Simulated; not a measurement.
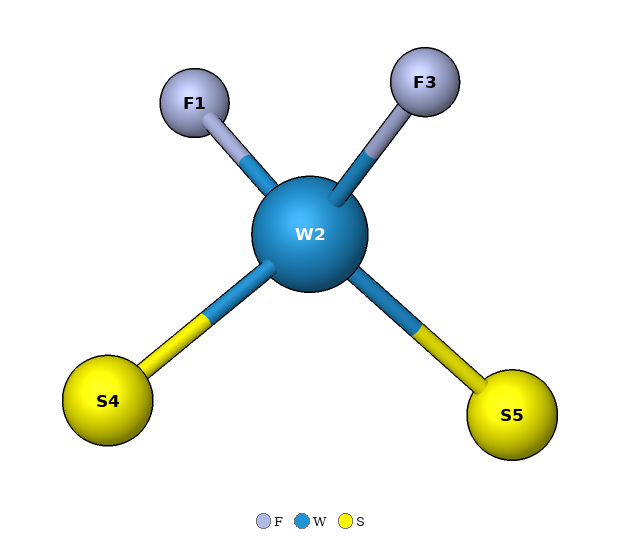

Charge 0, singlet. Harmonic vibrations computed with RKS PBE0-D4/def2-TZVP, core potentials on W at a stationary point of the same level.

**Is this a minimum or a saddle point?**

A minimum: no imaginary frequency, and the lowest mode lies at 179 cm⁻¹.

**List the wavenumbers.**

9 modes: 179, 183, 194, 209, 215, 572, 578, 705, 708 cm⁻¹.

Run time: the PBE0-D4/def2-TZVP vibrational analysis behind this (5 atoms in its input) needed 68 s of wall time on 4 threads of Arm Neoverse V1. The host was shared, so the time is rough. The program was a development build.
